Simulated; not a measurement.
**Single-point calculation of CdClO₄**

CdClO₄ (F-43m, 6 atoms in the cell), computed with DFT, r2SCAN, plane waves, PAW, no spin polarisation.

The structure is a generated one, with these elements put on the sites of a known structure type; it need not be a known phase. Figures and captions count atoms from 1; the log counts them from 0 in places.

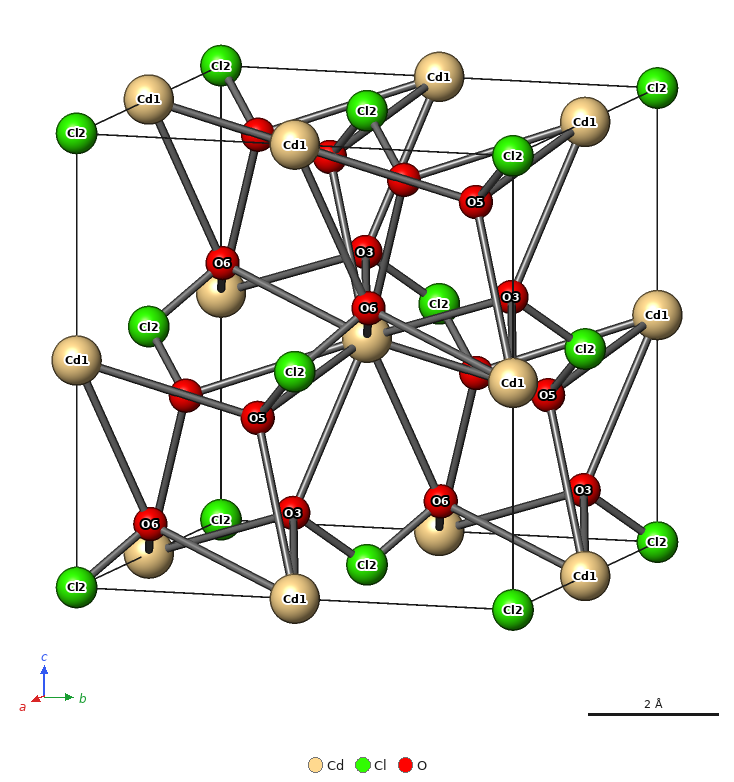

The structure as given in the input (ball-and-stick view of the cell 4 times as large as that of the calculation, set on its symmetry axes, seen slightly off an axis; atoms are numbered from 1 in the order of the input).

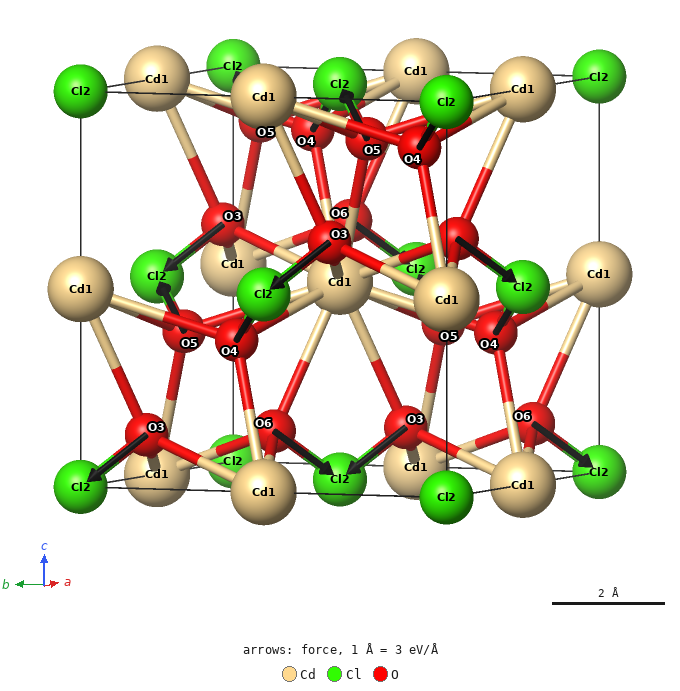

Forces on the atoms as black arrows (ball-and-stick view of the cell 4 times as large as that of the calculation, set on its symmetry axes, seen at an oblique angle; atoms are numbered from 1 in the order of the input). The largest act on all 4 O atoms (4.29 eV/Å). The geometry is not a stationary point of this energy.

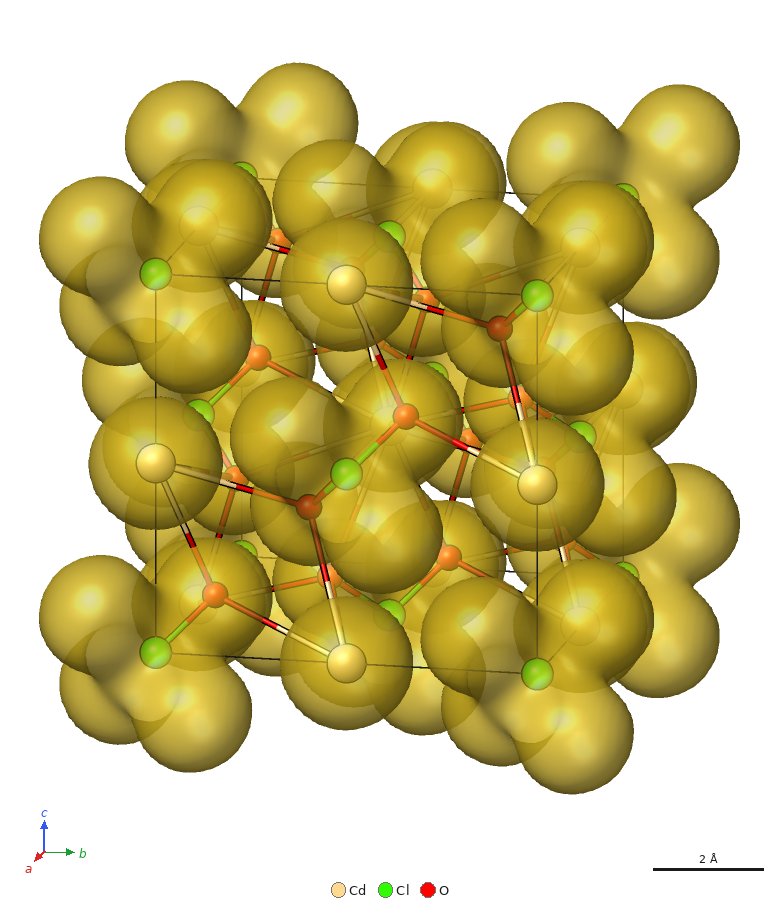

Isosurface of the valence electron density at 0.2 e/Å³ (yellow), seen slightly off an axis. Sticks mark near contacts. The outline is the cell set on symmetry axes. At this value the density breaks into separate islands; it holds about 90 % of the electrons treated as valence (semicore included). It is pinched off along the Cd–O (2.95 Å) contacts. On the grid the lowest density along these lines, outside the cores, is 2 e/Å³ (Cl–O, 1.57 Å) and 0.1 e/Å³ (Cd–O, 2.95 Å). The plotted fields are those of the smooth pseudo-waves, so they aren't physical inside the PAW spheres.

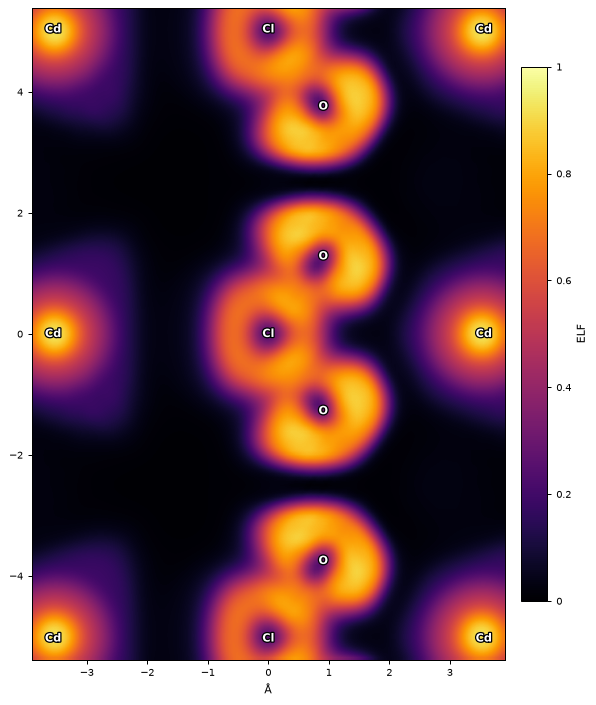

ELF on the (110) plane of the conventional cell. The section cuts through Cd, Cl and O sites. Cl–O (1.57 Å): the ELF peaks at about 0.80 between the atoms (localised, shared-pair bonding). The strong features right at Cd lie inside the PAW spheres (semicore, d or f shells) and say nothing about bonding.

These pictures come from the run below.

**Input file**
```yaml
crystal:
  lattice:
    - [0.0, 3.55914, 3.55914]
    - [3.55914, 0.0, 3.55914]
    - [3.55914, 3.55914, 0.0]
  atoms:
    - { symbol: Cd, position: [0.5, 0.5, 0.5] }
    - { symbol: Cl, position: [0.0, 0.0, 0.0] }
    - { symbol: O, position: [0.127, 0.127, 0.127] }
    - { symbol: O, position: [0.619, 0.127, 0.127] }
    - { symbol: O, position: [0.127, 0.127, 0.619] }
    - { symbol: O, position: [0.127, 0.619, 0.127] }
  symmetry: { tolerance: 0.0003 }
kpoints:
  mp_grid: { grid: [5, 5, 5], shift: [0, 0, 0] }
magnetization:
  spin_polarized: false
scf:
  occupations: { method: fermi_dirac, width: 0.005 }
  n_extra_bands: 16
hamiltonian:
  pseudopotentials: { kind: paw }
  xc: r2scan
basis:
  ecutwfc: 500
output:
  forces: true
  stress: true
  eigenvalues: true
  write_density: true
  write_potential: true
  elf: true
  volumetric_format: npy
accuracy: medium
```

Run as:
```bash
dft run input.yaml --threads 1 --pin off --max-ram 2560MiB --backend cpu --events-out ev --progress --plain --runs-dir out
```

**What the program printed**
```
scf.n_extra_bands = 16 over 26 filled bands (N_el = 51.0): the run solves 42 bands
Engine: dft, aarch64-unknown-linux-gnu
Pseudopotentials: kind: paw
Pseudopotential: Cd, paw, valence charge 20, recommended cutoff 500 eV (meta_gga), Cd.paw
Pseudopotential: Cl, paw, valence charge 7, recommended cutoff 500 eV (meta_gga), Cl.paw
Pseudopotential: O, paw, valence charge 6, recommended cutoff 500 eV (meta_gga), O.paw
Functional definition: r2SCAN
  parameter k0 = 0.174
  parameter k1 = 0.065
  parameter a1 = 4.9479
  exchange = r2scan_x(k0 = k0, k1 = k1, a1 = a1)
  correlation = r2scan_c
Crystal: 6 atoms, lattice volume = 90.171 Å³
Basis set: ecut = 500 eV, 2277 PW (Γ), exchange–correlation on 160×160×160 points (64 copies of the dense FFT grid, shifted against one another)
Bands: 42, of which v1, the nominal top of the filled ones, is band 26 counted from 1 (25 counted from 0)
Symmetry: 24 space group operations
Space group: F-43m (ITA 216), of the structure as read, at distance tolerance 1.3e-3 Å
k-points: 10 of 125 (time reversal used)
Non-local potential: Cd, projectors of the file, l = 0: 3, l = 1: 2, l = 2: 2, l = 3: 1
Non-local potential: Cl, projectors of the file, l = 0: 2, l = 1: 2, l = 2: 2
Non-local potential: O, projectors of the file, l = 0: 2, l = 1: 2, l = 2: 1
PAW form: soft (Blöchl's): semilocal exchange-correlation on the pseudo side does not see the compensation charge
PAW frozen core: Cd, regenerated for the run's functional (the file was generated under x = pbe(κ = 0.804, μ = 0.2195149727645171), c = pbe(β = 0.06672455060314922))
PAW frozen core: Cl, regenerated for the run's functional (the file was generated under x = pbe(κ = 0.804, μ = 0.2195149727645171), c = pbe(β = 0.06672455060314922))
PAW frozen core: O, regenerated for the run's functional (the file was generated under x = pbe(κ = 0.804, μ = 0.2195149727645171), c = pbe(β = 0.06672455060314922))
PAW one-centre angular grid: Cd, 590 points (default); XC on 160 Gauss nodes
PAW one-centre angular grid: Cl, 302 points (default); XC on 160 Gauss nodes
PAW one-centre angular grid: O, 302 points (default); XC on 160 Gauss nodes
Initial density: superposition of atomic densities (neutral atoms: chi_scale 0, normalization atom), corrected by the library's trained network
Initial wavefunctions: pseudopotential atomic-orbital guess
Functional: x = r2scan, c = r2scan; τ floored in thin density (d = 2e-4 eV/Å³)
SCF iter   1: F=—  HF=-11614.005411 eV  |F-HF|=—  |Δ(HF+E_count)|=         —  Δρ=1.32e-2  dr2=1.97e-1  dr2_τ=3.67e-1  ethr=1.77e-3  ⟨swp⟩=5.9  Hψ=1976  notcnv=0  defer=42
preconditioner: auto → LDOS  [insulator: Δε(μ)=0.245 eV  Ē_g=18.469 eV  σ=0.005 eV  W_gap=0.85  n_scr=14 (ndim 8)  ℏωp=25.0 eV  f_vac=0.151  D(μ)=9.57/eV (n_scr^D=136)  ε∞_Penn≈2.8  β→1.0]
SCF iter   2: F=—  HF=-11614.031875 eV  |F-HF|=—  |Δ(HF+E_count)|=   2.65e-2  Δρ=5.16e-3  dr2=2.85e-2  dr2_τ=4.66e-3  ethr=3.86e-4  ⟨swp⟩=2.8  Hψ=764  notcnv=0  defer=88
SCF iter   3: F=—  HF=-11614.034268 eV  |F-HF|=—  |Δ(HF+E_count)|=   2.39e-3  Δρ=3.75e-3  dr2=2.67e-2  dr2_τ=4.03e-4  ethr=5.59e-5  ⟨swp⟩=2.0  Hψ=640  notcnv=0  defer=88
SCF iter   4: F=—  HF=-11614.029252 eV  |F-HF|=—  |Δ(HF+E_count)|=   5.02e-3  Δρ=2.68e-3  dr2=1.39e-2  dr2_τ=1.55e-4  ethr=5.23e-5  ⟨swp⟩=2.3  Hψ=547  notcnv=0  defer=88
SCF iter   5: F=—  HF=-11614.026826 eV  |F-HF|=—  |Δ(HF+E_count)|=   2.43e-3  Δρ=1.99e-3  dr2=6.37e-3  dr2_τ=1.32e-4  ethr=2.72e-5  ⟨swp⟩=2.6  Hψ=641  notcnv=0  defer=88
SCF iter   6: F=—  HF=-11614.024828 eV  |F-HF|=—  |Δ(HF+E_count)|=   2.00e-3  Δρ=8.14e-4  dr2=7.12e-4  dr2_τ=2.32e-5  ethr=1.25e-5  ⟨swp⟩=2.7  Hψ=552  notcnv=0  defer=88
SCF iter   7: F=—  HF=-11614.024718 eV  |F-HF|=—  |Δ(HF+E_count)|=   1.10e-4  Δρ=1.05e-4  dr2=1.20e-5  dr2_τ=1.01e-6  ethr=1.40e-6  ⟨swp⟩=3.3  Hψ=657  notcnv=0  defer=88
SCF iter   8: F=—  HF=-11614.024679 eV  |F-HF|=—  |Δ(HF+E_count)|=   3.97e-5  Δρ=2.29e-5  dr2=4.49e-7  dr2_τ=4.16e-8  ethr=2.35e-8  ⟨swp⟩=2.1  Hψ=520  notcnv=0  defer=88
SCF iter   9: F=-11614.024679 eV  HF=-11614.024679 eV  |F-HF|=5.46e-9  |Δ(HF+E_count)|=   1.14e-7  Δρ=4.30e-6  dr2=1.75e-8  dr2_τ=1.62e-9  ethr=1.96e-10  ⟨swp⟩=15.2  Hψ=3181  notcnv=0
SCF 1 converged in 9 iterations: F = -11614.024679 eV  dr2 = 1.75e-8
  greatest PAW one-centre occupation: 1.002 electrons in one spin orbital (limit 2), on the Cd atom at site 0 (counted from 0), in its partial waves of l = 1
SCF converged after 9 iterations
Free energy (F): -11614.024679 eV
Harris-Foulkes:  -11614.024679 eV  (|F-HF|=5.46e-9)
Internal energy: -11614.023881 eV  (E = F + TS)
E sigma→0 (E₀):  -11614.024280 eV
Entropy (-TS):   -0.000798 eV (-0.133 meV/atom)
Fermi energy:    6.821571 eV
--- Per-component energies (eV) ---
  E_band       = -712.911259
  E_kinetic    = 1366.148494
  E_local      = -5657.812388  (includes V_loc(G=0)·N_el)
  E_nonlocal   = 252.913125
  E_hartree    = 2387.478198
  E_xc         = -559.390540
  E_vxc        = -797.174614  (∫ρ·V_xc dr)
  E_paw        = -5411.446228  (= ΣΔE_a)
  E_vpaw       = -704.999951  (= ΣTr[D̂ρ^β])
  E_aug_tail   = 0.004000  (compensation charges beyond the density's cutoff)
  E_vtau       = 53.059053  (kinetic-family band-sum trace: ∫τ·v_τ [+ j·A + Jᵃ·Aᵃ] dr)
  E_ewald      = -3991.089602
  E_core_change = -0.828941  (= ΣΔE_core)
  E_smearing   = -0.000798  (= −TS)
  E_closure    = -0.000000  (closes the sum)
  Σ components = -11614.024679   (vs F -11614.024679, Δ=0.00e0)
--- Forces (eV/Å), atoms counted from 1 ---
  atom   1  Cd     0.00000000    -0.00000000     0.00000000
  atom   2  Cl     0.00000000    -0.00000000     0.00000000
  atom   3  O     -2.47590345    -2.47590345    -2.47590345
  atom   4  O     -2.47590345     2.47590345     2.47590345
  atom   5  O      2.47590345     2.47590345    -2.47590345
  atom   6  O      2.47590345    -2.47590345     2.47590345
  max |Σ_I F_I| component: 1.78e-15 eV/Å
--- Stress (GPa, compression-positive) ---
       -9.506988       0.000000      -0.000000
        0.000000      -9.506988       0.000000
       -0.000000       0.000000      -9.506988
  P = ⅓ Tr σ = -9.5070 GPa (-95.070 kbar)
--- Band table (eV; the first three rows and the last of 10) ---
  k-point 0: bands = ["-98.7695", "-58.9325", "-58.9325", "-58.9325", "-21.7181", "-15.9415", "-15.9415", "-15.9415", "-8.8254", "-3.6719", "-3.6719", "-3.6719", "-2.2698", "-2.2698", "-2.0119", "-2.0119", "-2.0119", "0.9966", "0.9966", "1.9782", "1.9782", "1.9782", "3.7005", "3.7005", "3.7005", "5.2411", "7.3621", "9.4562", "9.4562", "9.4562", "12.7990", "12.7990", "12.7990", "14.4261", "18.1973", "18.1973", "18.1973", "19.2166", "19.2166", "22.3178", "22.3178", "22.6773"]
  k-point 1: bands = ["-98.7695", "-58.9325", "-58.9325", "-58.9325", "-21.6952", "-16.0580", "-15.9466", "-15.9466", "-8.5028", "-3.7600", "-3.5608", "-3.5608", "-2.2292", "-2.2292", "-2.0444", "-2.0402", "-2.0402", "0.9402", "0.9402", "1.2024", "1.9335", "1.9335", "3.4163", "3.4163", "3.7038", "5.7657", "7.7867", "9.6180", "9.7975", "9.7975", "11.7110", "12.9708", "12.9708", "15.6331", "18.0858", "18.2634", "18.2634", "19.3310", "19.3310", "21.2245", "21.2245", "22.6562"]
  k-point 2: bands = ["-98.7695", "-58.9326", "-58.9325", "-58.9325", "-21.6571", "-16.2376", "-15.9547", "-15.9547", "-7.9235", "-3.9604", "-3.3585", "-3.3585", "-2.1718", "-2.1718", "-2.0923", "-2.0923", "-2.0784", "0.1980", "0.8971", "0.8971", "1.7703", "1.7703", "3.0333", "3.0333", "3.7091", "6.4941", "8.2911", "10.0619", "10.3455", "10.3455", "10.7216", "13.2309", "13.2309", "15.4111", "18.3710", "18.3710", "19.4165", "19.4165", "20.1144", "20.7778", "20.7778", "22.8530"]
  k-point 9: bands = ["-98.7695", "-58.9326", "-58.9325", "-58.9325", "-21.6339", "-16.3235", "-15.9721", "-15.9662", "-7.4605", "-4.4969", "-3.1483", "-3.0485", "-2.1648", "-2.1374", "-2.1178", "-2.1076", "-2.0474", "0.0104", "0.6606", "1.0288", "1.3146", "1.8933", "2.7328", "2.9876", "3.1880", "7.0240", "9.1778", "10.0858", "10.5225", "10.7625", "11.0443", "12.3139", "12.8728", "16.0584", "17.8572", "18.4864", "18.8843", "19.2356", "19.8493", "21.6067", "21.7332", "22.4375"]
```

**File rho_z.tsv**
```
# z_ang	rho[e/angstrom^3]
# format = dft-planar-average/11
# lattice	0.000000000	3.559140000	3.559140000
# lattice	3.559140000	0.000000000	3.559140000
# lattice	3.559140000	3.559140000	0.000000000
# sites	6
# site	48	3.559140000	3.559140000	3.559140000
# site	17	0.000000000	0.000000000	0.000000000
# site	8	0.904021560	0.904021560	0.904021560
# site	8	0.904021560	2.655118440	2.655118440
# site	8	2.655118440	2.655118440	0.904021560
# site	8	2.655118440	0.904021560	2.655118440
0.000000	5.297152e-1
0.125835	6.739960e-1
0.251669	8.263410e-1
0.377504	9.527402e-1
0.503338	1.026194e0
0.629173	1.037699e0
0.755008	9.892546e-1
0.880842	8.849150e-1
1.006677	7.365523e-1
1.132511	5.718454e-1
1.258346	4.257249e-1
1.384181	3.222347e-1
1.510015	2.679910e-1
1.635850	2.622596e-1
1.761684	3.063634e-1
1.887519	4.006304e-1
2.013354	5.378178e-1
2.139188	7.006185e-1
2.265023	8.623832e-1
2.390857	9.931742e-1
2.516692	1.069176e0
2.642527	1.079433e0
2.768361	1.028488e0
2.894196	9.319105e-1
3.020030	8.061232e-1
3.145865	6.647556e-1
3.271700	5.231235e-1
3.397534	3.980205e-1
3.523369	3.001654e-1
3.649203	2.304259e-1
3.775038	1.847331e-1
3.900873	1.592669e-1
4.026707	1.505933e-1
4.152542	1.558103e-1
4.278376	1.730853e-1
4.404211	1.998960e-1
4.530046	2.339244e-1
4.655880	2.766850e-1
4.781715	3.341349e-1
4.907549	4.155681e-1
```

**File v_z.tsv**
```
# z_ang	v_es[eV]	v_tot[eV]
# format = dft-planar-average/11
# xc	r2scan
# density_cutoff_ev	2000
# datasets	Cd=:simpson_from_first_knot:soft:shift=0	Cl=:simpson_from_first_knot:soft:shift=0	O=:simpson_from_first_knot:soft:shift=0
# lattice	0.000000000	3.559140000	3.559140000
# lattice	3.559140000	0.000000000	3.559140000
# lattice	3.559140000	3.559140000	0.000000000
# sites	6
# site	48	3.559140000	3.559140000	3.559140000
# site	17	0.000000000	0.000000000	0.000000000
# site	8	0.904021560	0.904021560	0.904021560
# site	8	0.904021560	2.655118440	2.655118440
# site	8	2.655118440	2.655118440	0.904021560
# site	8	2.655118440	0.904021560	2.655118440
0.000000	1.085298e0	-1.043223e1
0.125835	-4.143283e-1	-1.267024e1
0.251669	-1.616115e0	-1.444206e1
0.377504	-2.447633e0	-1.559318e1
0.503338	-2.757992e0	-1.600233e1
0.629173	-2.421416e0	-1.561106e1
0.755008	-1.449331e0	-1.445743e1
0.880842	1.665649e-2	-1.268175e1
1.006677	1.722005e0	-1.049034e1
1.132511	3.428511e0	-8.112318e0
1.258346	5.049490e0	-5.746909e0
1.384181	6.448853e0	-3.638926e0
1.510015	7.216011e0	-2.257310e0
1.635850	7.211491e0	-1.800696e0
1.761684	6.934266e0	-1.755599e0
1.887519	6.614600e0	-1.862652e0
2.013354	6.240147e0	-2.240526e0
2.139188	5.869236e0	-2.906549e0
2.265023	5.437579e0	-3.784745e0
2.390857	4.855539e0	-4.777817e0
2.516692	4.252725e0	-5.696701e0
2.642527	3.786932e0	-6.382131e0
2.768361	3.491912e0	-6.769906e0
2.894196	3.375319e0	-6.819181e0
3.020030	3.453616e0	-6.518672e0
3.145865	3.737560e0	-5.888055e0
3.271700	4.226132e0	-4.957647e0
3.397534	4.907648e0	-3.766283e0
3.523369	5.717542e0	-2.416386e0
3.649203	6.556534e0	-1.074439e0
3.775038	7.311122e0	5.376725e-2
3.900873	7.826788e0	7.582614e-1
4.026707	7.895187e0	8.743581e-1
4.152542	7.514107e0	4.807392e-1
4.278376	6.890737e0	-2.529013e-1
4.404211	6.151529e0	-1.341906e0
4.530046	5.377333e0	-2.745654e0
4.655880	4.656799e0	-4.273893e0
4.781715	3.909941e0	-5.901895e0
4.907549	2.686522e0	-8.005399e0
```

**Results in brief**

```csv
quantity,value
outcome,converged
space group (tolerance 0.01 Å),F-43m (216)
electrons treated,51
free energy,−11614.0247 eV
Fermi energy,6.822 eV
pressure,−9.51 GPa
largest force (length of the vector),4.288 eV/Å
hardware,"1 thread of Arm Neoverse V1, 24 GiB of memory available, shared host"
wall time,15 s
peak memory,0.57 GiB
```

**Remarks**

Settings noted for this run: scf.occupations.method set to fermi_dirac (from cold); scf.occupations.width set to 0.005 (from 0.0154); scf.n_extra_bands set to 16; accuracy set to medium. The cell holds an odd number of electrons but the run has no spin polarisation. The cell is under a tension of 9.5 GPa at this level, so it is not at its volume of zero pressure.
